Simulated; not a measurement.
C₂H₆AlBr

Input

```
crystal:
  periodic: [false, false, false]
  atoms:
    - {symbol: C, position_ang: [2.036230, -0.455823, -1.439491]}
    - {symbol: C, position_ang: [0.867724, -1.402023, -1.142895]}
    - {symbol: Al, position_ang: [0.514879, -1.872064, 0.719785]}
    - {symbol: Br, position_ang: [1.839372, -1.003620, 2.346890]}
    - {symbol: H, position_ang: [1.909830, 0.517730, -0.939199]}
    - {symbol: H, position_ang: [2.143274, -0.258278, -2.519288]}
    - {symbol: H, position_ang: [2.994704, -0.867905, -1.085119]}
    - {symbol: H, position_ang: [-0.079513, -0.991165, -1.548056]}
    - {symbol: H, position_ang: [0.990932, -2.358137, -1.691315]}
    - {symbol: H, position_ang: [-0.651677, -2.834536, 1.188254]}
basis:
  gaussian: {orbitals: def2-TZVPD}
magnetization: {spin_polarized: false, initial_magnetization: 0}
hamiltonian: {xc: pbe0}
output: {forces: true, orbitals: {seedname: orbitals}}
```

Launched as:

```sh
dft run input.yaml --threads 2 --pin off --max-ram 4350MiB --events-out events.jsonl --progress --plain --runs-dir runs
```

Geometry: r2SCAN-D4/def2-SVP.

Method: isolated molecule in a Gaussian basis; Kohn-Sham density functional theory, functional PBE0.

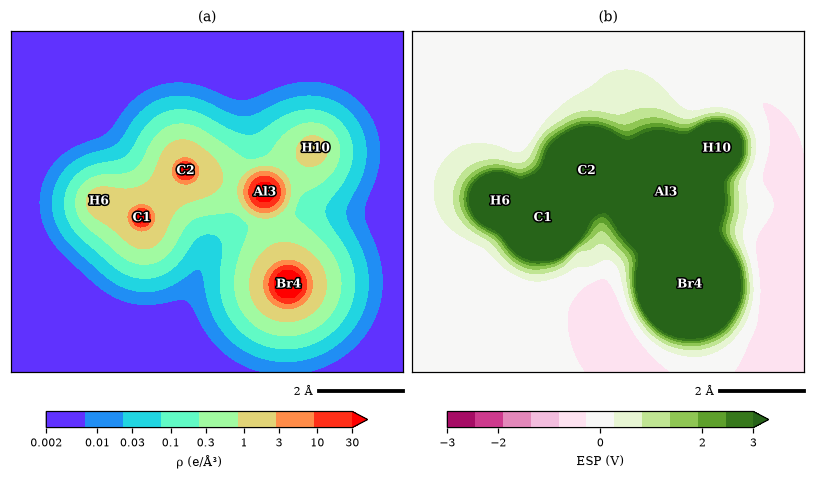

Figure 1. (a) total electron density; (b) electrostatic potential on the plane of atoms C1, C2 and Al3.

Question: Describe what can be read from this map.

Answer: The plane passes through C, Al, Br and H nuclei. C–C (1.53 Å): ρ at the midpoint is about 1.6 e/Å³. C–Al (1.95 Å): ρ is about 0.74 e/Å³ halfway. Al–Br (2.27 Å): ρ is about 0.64 e/Å³ halfway. C–H (1.10 Å): the density is about 2 e/Å³ at the midpoint. Al–H (1.58 Å): the density is about 0.56 e/Å³ at the midpoint. In this plane, outside the dense part of the molecule, the potential is most negative (−0.6 V) near Br4.

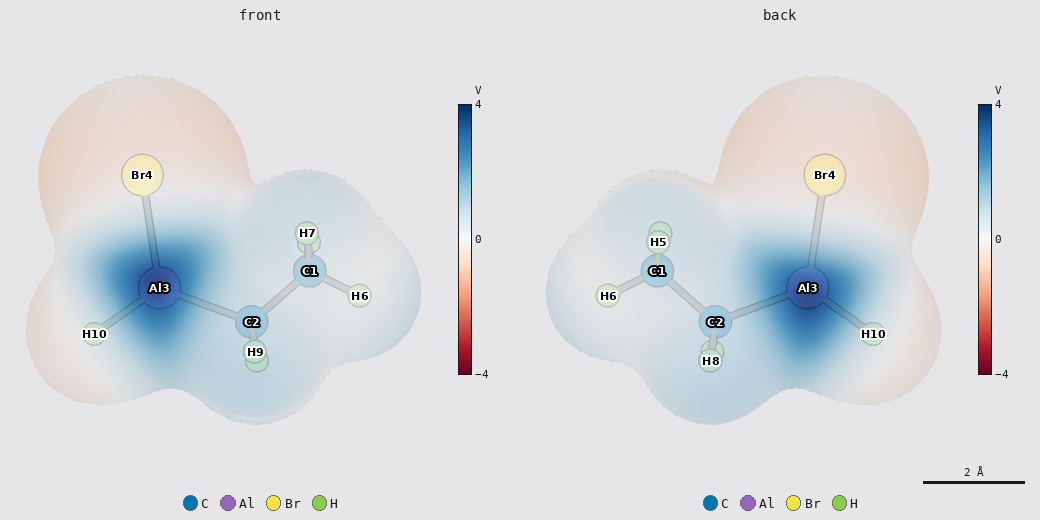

Figure 2. The molecular electrostatic potential painted on the density surface at 0.002 e/bohr³, seen from the front and from behind; red is negative and blue positive.

Question: Where is the surface potential most negative and most positive?

Answer: The most negative region (about −0.6 V) lies over Br4, the most positive (about +3.5 V) over Al3.

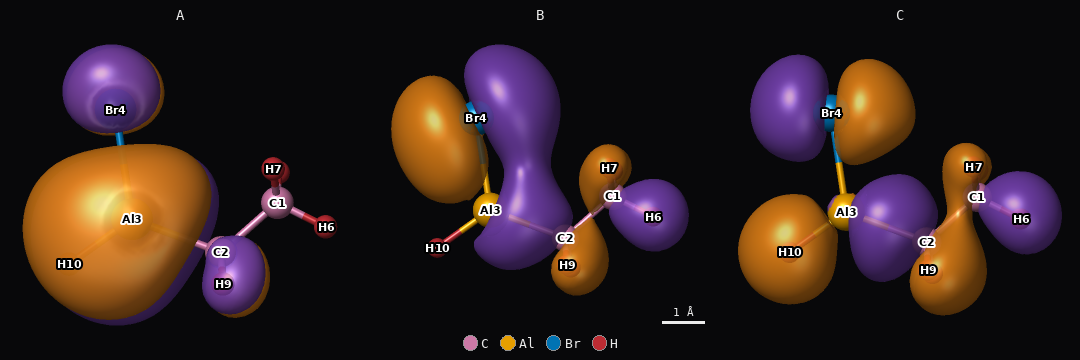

Figure 3. Three frontier orbitals at ±0.06 Å⁻³ᐟ² (orange and purple are the two phases), in no order.

Question: Which picture is the HOMO−1, the HOMO and the LUMO?

Answer: B is the HOMO−1 (−8.58 eV). By Hirshfeld shares it lies mainly on Br4 (about 65 %), Al3 (about 10 %) and C2 (about 10 %). C is the HOMO (−7.77 eV). By Hirshfeld shares it lies mainly on C2 (about 30 %), Br4 (about 25 %), Al3 (about 15 %), H10 (about 10 %) and C1 (about 5 %). A is the LUMO (−1.27 eV). By Hirshfeld shares it lies mainly on Al3 (about 70 %), Br4 (about 10 %) and H10 (about 5 %).

Question: What is the HOMO–LUMO gap?

Answer: 6.50 eV between the orbital energies.

Run time: the run behind this (10 atoms in its input) needed 11 s of wall time on 2 threads of Arm Neoverse V1. The host was shared, and the program was a development build.
